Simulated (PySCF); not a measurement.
# [Ni2F]+: structure of the singlet

Aim: relax [Ni2F]+ as a singlet from a PBE0 minimum start, check by its vibrations whether the end is a minimum, and collect its spectrum and constants.

Program: PySCF 2.14.0. Level of theory: PBE0, basis F def2-SVP, Ni def2-SVP, no relativity, density fitting. These are calculated values, not measurements.

### 1 Where the work starts

3 atoms, charge 1, spin multiplicity 1.

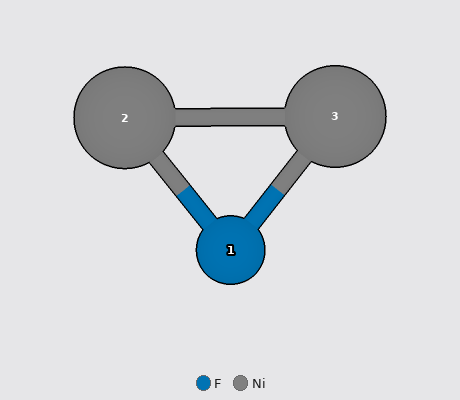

As it starts; fluorine blue, nickel grey; atoms are numbered from 1 in the order of the file.

Z-matrix (Å, degrees; charge 1 multiplicity 1):
```
F
Ni 1 1.7857
Ni 2 2.2161 1 51.65
```

### 2 The SCF at the typed geometry

One driver script runs all steps and calls PySCF; scf.py shows how it sets up the SCF of each step. The optimiser is the driver's own. After this first run the driver tries any further starts and a stability analysis.

Contents of scf.py:

```python
from pyscf import gto, scf, dft
mol = gto.M(atom='''
F     -1.203080    -0.000000    -0.000000
Ni     0.197260     1.108050    -0.000000
Ni     0.197260    -1.108050     0.000000''',
    basis={'F': 'def2-SVP', 'Ni': 'def2-SVP'},
    charge=1, spin=0)
mf = dft.RKS(mol, xc='PBE0')
mf.grids.atom_grid = (50, 194)
aux = {'F': 'def2-universal-JKFIT', 'Ni': 'def2-universal-JKFIT'}
mf = mf.density_fit(auxbasis=aux)
mf.conv_tol = 1e-08
mf.diis_space = 10
mf.max_cycle = 60
mf.init_guess = 'minao'
mf.verbose = 4
mf.kernel()
```

On the command line:

```console
$ OMP_NUM_THREADS=2 python axn.py task.json out
```

Log (excerpt; [...] marks lines left out):

```text
[... the frontier levels of the middle cycles are left out ...]
init E= -3113.99956147833
  HOMO = 0.284063796272235  LUMO = 0.309520428725999  gap/eV = 0.69271
cycle= 1 E= -3081.95972228887  delta_E=   32  |g|= 7.45  |ddm|= 28.7
  HOMO = -1.90044311207011  LUMO = -1.76906582730517  gap/eV = 3.57496
cycle= 2 E= -3089.72856511945  delta_E= -7.77  |g|= 7.82  |ddm|= 27.3
  HOMO = -1.73459035563956  LUMO = -1.72639740552291  gap/eV = 0.22294
cycle= 3 E= -3111.07775320255  delta_E= -21.3  |g|= 4.62  |ddm|= 15.2
cycle= 4 E= -3109.07139973739  delta_E= 2.01  |g|= 5.29  |ddm|= 4.25
cycle= 5 E= -3109.84016488092  delta_E= -0.769  |g|= 5.05  |ddm|=  1.1
cycle= 6 E= -3109.90031909398  delta_E= -0.0602  |g|= 5.03  |ddm|= 0.0674
cycle= 7 E= -3110.62258643495  delta_E= -0.722  |g|=  4.7  |ddm|= 0.374
cycle= 8 E= -3111.28545392106  delta_E= -0.663  |g|= 4.37  |ddm|= 0.64
cycle= 9 E= -3111.7010434541  delta_E= -0.416  |g|= 4.19  |ddm|= 0.295
cycle= 10 E= -3111.68302139004  delta_E= 0.018  |g|= 4.17  |ddm|= 0.113
cycle= 11 E= -3112.02150737522  delta_E= -0.338  |g|= 4.01  |ddm|= 0.392
cycle= 12 E= -3114.48585438198  delta_E= -2.46  |g|= 1.93  |ddm|= 3.31
cycle= 13 E= -3115.01901793196  delta_E= -0.533  |g|= 0.457  |ddm|=  1.2
cycle= 14 E= -3115.06402889218  delta_E= -0.045  |g|= 0.12  |ddm|= 0.519
cycle= 15 E= -3115.06854420073  delta_E= -0.00452  |g|= 0.0396  |ddm|= 0.177
cycle= 16 E= -3115.07122724022  delta_E= -0.00268  |g|= 0.0259  |ddm|= 0.195
cycle= 17 E= -3115.07426799812  delta_E= -0.00304  |g|= 0.0184  |ddm|= 0.344
cycle= 18 E= -3115.0743512304  delta_E= -8.32e-05  |g|= 0.0429  |ddm|= 0.0626
cycle= 19 E= -3115.07486032036  delta_E= -0.000509  |g|= 0.0139  |ddm|= 0.0597
cycle= 20 E= -3115.07539850039  delta_E= -0.000538  |g|= 0.00891  |ddm|= 0.224
cycle= 21 E= -3115.07541711319  delta_E= -1.86e-05  |g|= 0.00259  |ddm|= 0.0214
cycle= 22 E= -3115.07543261667  delta_E= -1.55e-05  |g|= 0.00149  |ddm|= 0.0252
cycle= 23 E= -3115.07544017802  delta_E= -7.56e-06  |g|= 0.000779  |ddm|= 0.013
cycle= 24 E= -3115.07544227733  delta_E= -2.1e-06  |g|= 0.000617  |ddm|= 0.00594
cycle= 25 E= -3115.07544519731  delta_E= -2.92e-06  |g|= 0.000208  |ddm|= 0.0151
cycle= 26 E= -3115.07544524176  delta_E= -4.45e-08  |g|= 2.74e-05  |ddm|= 0.00163
cycle= 27 E= -3115.07544524265  delta_E= -8.86e-10  |g|= 1.68e-05  |ddm|= 0.000163
  HOMO = -0.449514395259903  LUMO = -0.331651988621379  gap/eV = 3.20720
Extra cycle  E= -3115.07544524265  delta_E= -2.73e-12  |g|= 2.72e-05  |ddm|= 3.95e-05
converged SCF energy = -3115.07544524265
```

This step, with its further starts and checks, took 1.9 s on 2 threads of Intel Xeon 6975P-C (Granite Rapids), shared host.

The test of internal stability found no lower closed-shell solution.

### 3 Relaxing the singlet from the PBE0 minimum start

The program finds C2v symmetry in the start, which this walk keeps. Threshold on the gradient: 0.0003 Eh/bohr, with a further test on the energy change.

Changes to scf.py since step 2:

```diff
@@ -3,2 +3,2 @@
-F     -1.203080    -0.000000    -0.000000
-Ni     0.197260     1.108050    -0.000000
+F     -1.203080     0.000000     0.000000
+Ni     0.197260     1.108050     0.000000
@@ -15 +14,0 @@
-mf.init_guess = 'minao'
```

The optimiser's trace:

```tsv
step	energy (Eh)	change (kJ/mol)	largest symmetric gradient (Eh/bohr)
0	-3115.075445	0.00	0.00023
```

The walk took 0.8 s.

End point (C2v, 0 steps, 0.0 kJ/mol gained): F–Ni 1.786 Å (×2), Ni–Ni 2.216 Å; F–Ni–Ni 51.6° (×2), Ni–F–Ni 76.7°.

### 4 Frequencies

On the finer grid the gradient is checked again; gradients at displacements of ±0.02 bohr then give force constants and infrared intensities.

Changes to scf.py since step 3:

```diff
@@ -3,3 +3,3 @@
-F     -1.203080     0.000000     0.000000
-Ni     0.197260     1.108050     0.000000
-Ni     0.197260    -1.108050     0.000000''',
+F     -1.203361     0.000000     0.000000
+Ni     0.197400     1.107709     0.000000
+Ni     0.197400    -1.107709     0.000000''',
@@ -9 +9 @@
-mf.grids.atom_grid = (50, 194)
+mf.grids.atom_grid = (75, 302)
@@ -12 +12 @@
-mf.conv_tol = 1e-08
+mf.conv_tol = 1e-10
```

The driver hands on the density of the step before, so the log starts near convergence.

Log of the central SCF (cycles and frontier levels):

```text
init E= -3115.07531735639
  HOMO = -0.449578207514117  LUMO = -0.331680066610608  gap/eV = 3.20817
cycle= 1 E= -3115.07531735639  delta_E= -4.09e-12  |g|= 2.82e-06  |ddm|= 4.28e-06
  HOMO = -0.449577542589315  LUMO = -0.331679309506654  gap/eV = 3.20817
Extra cycle  E= -3115.07531735639  delta_E= 5e-12  |g|= 6.7e-06  |ddm|= 5.95e-06
converged SCF energy = -3115.07531735639
```

The whole step took 16 s.

Geometry: C2v; F–Ni 1.786 Å (×2), Ni–Ni 2.215 Å; F–Ni–Ni 51.7° (×2), Ni–F–Ni 76.7°.

Modes, for the most abundant isotopes:

```csv
symmetry,ω (cm⁻¹),IR (km/mol),μ (u)
a1,261,4.2,47.82
b2,471,10.6,23.77
a1,630,45.0,22.73
```

No imaginary mode, so this is a minimum.

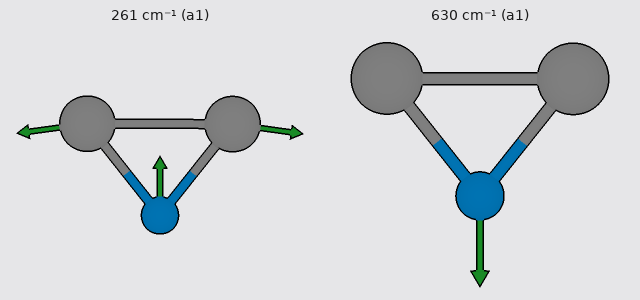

Displacements of 2 of the modes, as arrows (one member where a mode is degenerate).

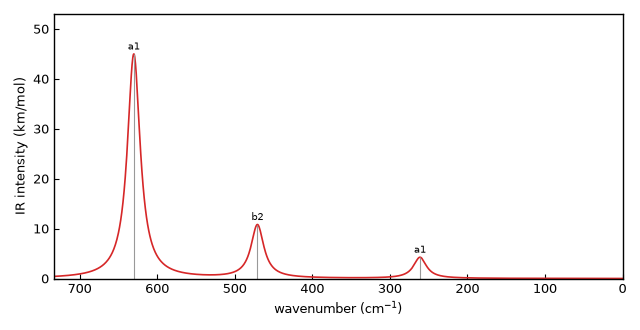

The harmonic infrared spectrum (widths in cm⁻¹). Lines are broadened to a width of 20 cm⁻¹ (Lorentzian).

Properties at this point:

| Quantity | Value |
| --- | --- |
| Dipole moment about the centre of mass | 3.31 D |
| Highest occupied level | -12.23 eV |
| Lowest empty level | -9.03 eV |
| Rotational constants | 0.5264, 0.1186, 0.09677 cm⁻¹ |
| Zero-point energy | 8.1 kJ/mol |
| Principal polarisabilities | 22.4, 22.9, 42.6 bohr³ |
| Principal traceless quadrupole moments about the centre of mass | -8.23, -8.01, 16.24 D Å |
| Entropy at 298.15 K and 1 bar | 280.9 J/(mol K) |
| Heat capacity Cp at 298.15 K | 50.1 J/(mol K) |
| Enthalpy at 298.15 K above 0 K | 12.18 kJ/mol |
| Rotational symmetry number | 2 |

Populations by atom (charges in e):

```tsv
atom	Mulliken	Löwdin	polar tensor	Mayer order to F1
F1	-0.37	-0.17	-0.48	–
Ni2,3	0.69	0.58	0.74	0.55
```

Mulliken populations on F1: s 3.94, p 5.42, d 0.00.

### 5 A spin-polarised start

A stability analysis found the closed shell of the lowest minimum unstable towards spin polarisation, so the unrestricted solution is followed.

The program finds C2v symmetry in the start, which may break. Threshold on the gradient: 0.0003 Eh/bohr, with a further test on the energy change.

Changes to scf.py since step 4:

```diff
@@ -3,3 +3,3 @@
-F     -1.203361     0.000000     0.000000
-Ni     0.197400     1.107709     0.000000
-Ni     0.197400    -1.107709     0.000000''',
+F     -1.203442     0.000000     0.000000
+Ni     0.197319     1.107709     0.000000
+Ni     0.197319    -1.107709     0.000000''',
@@ -8,2 +8,2 @@
-mf = dft.RKS(mol, xc='PBE0')
-mf.grids.atom_grid = (75, 302)
+mf = dft.UKS(mol, xc='PBE0')
+mf.grids.atom_grid = (50, 194)
@@ -12 +12 @@
-mf.conv_tol = 1e-10
+mf.conv_tol = 1e-08
```

Energy and gradient, step by step:

```tsv
step	energy (Eh)	change (kJ/mol)	largest gradient (Eh/bohr)
0	-3115.134629	0.00	0.04682
1	-3115.141828	-18.90	0.01815
2	-3115.143084	-22.20	0.00703
3	-3115.143463	-23.19	0.00442
4	-3115.143603	-23.56	0.00322
5	-3115.143646	-23.67	0.00104
6	-3115.143649	-23.68	0.00015
7	-3115.143649	-23.68	0.00003
```

The walk took 14 s.

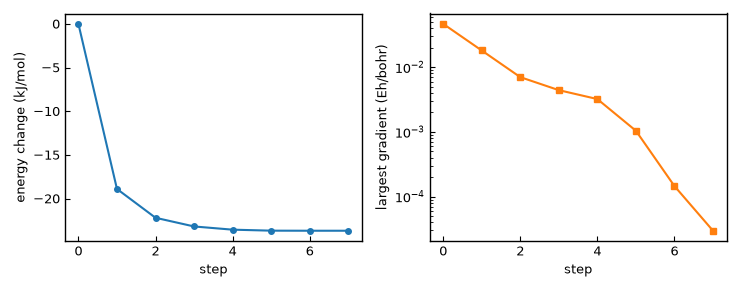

Energy and largest gradient along the walk.

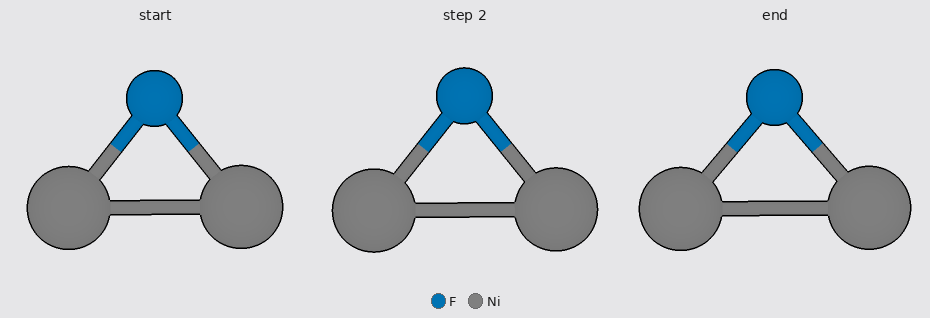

Start and end of the relaxation, with a step between.

After 7 steps and 23.7 kJ/mol it ends at C2v: F–Ni 1.870 Å (×2), Ni–Ni 2.420 Å; F–Ni–Ni 49.7° (×2), Ni–F–Ni 80.7°.

### 6 Vibrations and properties at this point

As before: finer grid, then central differences.

Changes to scf.py since step 5:

```diff
@@ -3,3 +3,3 @@
-F     -1.203442     0.000000     0.000000
-Ni     0.197319     1.107709     0.000000
-Ni     0.197319    -1.107709     0.000000''',
+F     -1.224457    -0.000000     0.000000
+Ni     0.200764     1.209941    -0.000000
+Ni     0.200765    -1.209940    -0.000000''',
@@ -9 +9 @@
-mf.grids.atom_grid = (50, 194)
+mf.grids.atom_grid = (75, 302)
@@ -12 +12 @@
-mf.conv_tol = 1e-08
+mf.conv_tol = 1e-10
```

SCF at the final geometry:

```text
init E= -3115.14353435151
[... the frontier-level lines of each cycle are left out ...]
cycle= 1 E= -3115.14353435155  delta_E= -4.18e-11  |g|= 2.57e-06  |ddm|= 1.04e-05
Extra cycle  E= -3115.14353435159  delta_E= -3.64e-11  |g|= 3.16e-06  |ddm|= 9.73e-06
converged SCF energy = -3115.14353435159  <S^2> = 1.5874157  2S+1 = 2.7110262
```

The whole step took 42 s on 2 threads of Intel Xeon 6975P-C (Granite Rapids), shared host.

Geometry: C2v; F–Ni 1.870 Å (×2), Ni–Ni 2.420 Å; F–Ni–Ni 49.7° (×2), Ni–F–Ni 80.7°.

Modes, for the most abundant isotopes:

| ω (cm⁻¹) | IR (km/mol) | μ (u) |
| --- | --- | --- |
| 178 | 0.1 | 46.67 |
| 398 | 5.0 | 23.43 |
| 552 | 22.8 | 23.00 |

Every mode is real; the point is a minimum.

The SCF density has lower symmetry than the nuclear frame, so the modes carry no labels.

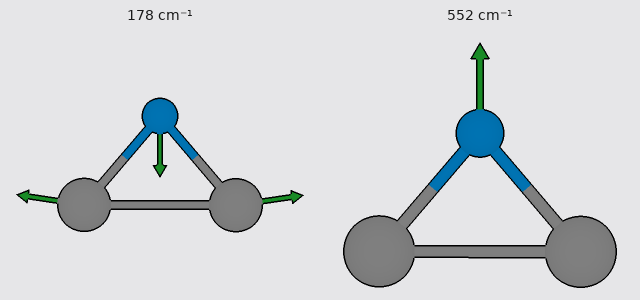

Displacements of 2 of the modes, as arrows (one member where a mode is degenerate).

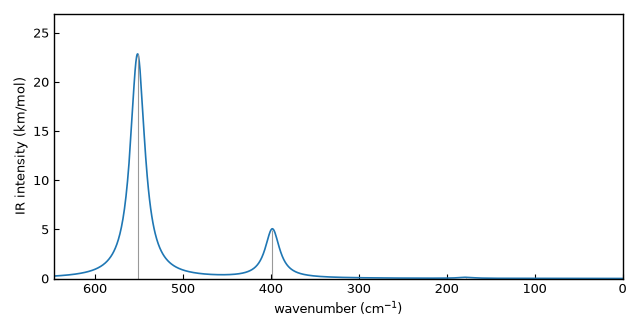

The harmonic infrared spectrum (widths in cm⁻¹). Lines are broadened to a width of 20 cm⁻¹ (Lorentzian).

Constants and moments:

```yaml
Dipole_moment_about_the_centre_of_mass: 3.26 D
Highest_occupied_level: -11.57 eV
Lowest_empty_level: -8.14 eV
Rotational_constants: 0.5085, 0.09938, 0.08313 cm⁻¹
Zero-point_energy: 6.7 kJ/mol
Principal_polarisabilities: 23.1, 31.0, 67.3 bohr³
Principal_traceless_quadrupole_moments_about_the_centre_of_mass: -11.42, -5.61, 17.03 D Å
Entropy_at_298.15_K_and_1_bar: 286.9 J/(mol K)
Heat_capacity_Cp_at_298.15_K: 52.0 J/(mol K)
Enthalpy_at_298.15_K_above_0_K: 12.79 kJ/mol
Rotational_symmetry_number: 2
Spin_squared_⟨S²⟩: 1.587
```

Populations by atom (charges in e):

```
atom  Mulliken  Löwdin  polar tensor  spin (Mulliken)  Mayer order to F1
  F1     -0.42   -0.27         -0.32             0.00                  –
 Ni2      0.71    0.64          0.66             1.34               0.51
 Ni3      0.71    0.64          0.66            -1.34               0.51
```

Mulliken populations on F1: s 3.95, p 5.47, d 0.00.

### 7 The points found, side by side

| spin | group | bonds | imaginary modes (cm⁻¹) | ΔE (kJ/mol) | with zero-point energy |
| --- | --- | --- | --- | --- | --- |
| broken-symmetry (Ms = 0) | C2v (density of lower symmetry) | F–Ni 1.870 Å (×2), Ni–Ni 2.420 Å | none | 0.0 | 0.0 |
| singlet | C2v | F–Ni 1.786 Å (×2), Ni–Ni 2.215 Å | none | 179.1 | 180.5 |

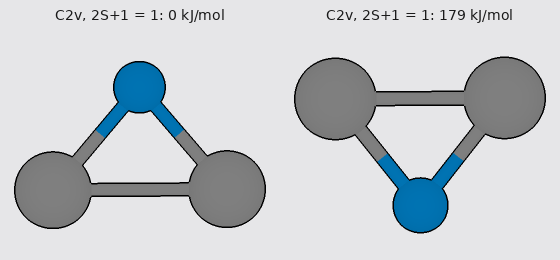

The points, lowest first (fluorine blue, nickel grey).

### 8 Summary of results

| quantity | value |
| --- | --- |
| minimum | broken-symmetry (Ms = 0), C2v |
| geometry | F–Ni 1.870 Å (×2), Ni–Ni 2.420 Å; F–Ni–Ni 49.7° (×2), Ni–F–Ni 80.7° |
| wavenumbers (cm⁻¹) | 178, 398, 552 |
| dipole moment (centre of mass) | 3.26 D |
| highest occupied, lowest empty level (either spin) | -11.57, -8.14 eV |
| polar-tensor charge of F1 | -0.32 e |
| zero-point energy | 6.7 kJ/mol |
| entropy at 298.15 K | 286.9 J/(mol K) |
| ⟨S²⟩ | 1.587 |

In words: The molecule stays C2v, as typed, and the end point is a minimum. The determinant is spin-contaminated (⟨S²⟩ = 1.59 against 0.00), so it is no pure spin state. The strongest infrared band lies at 552 cm⁻¹. Only this shape and spin were tried, so other structures or states may lie lower. The determinant is spin-contaminated (⟨S²⟩ = 1.59, pure value 0.00). The SCF density has lower symmetry than the nuclear frame.

The search up to here took 88 s.
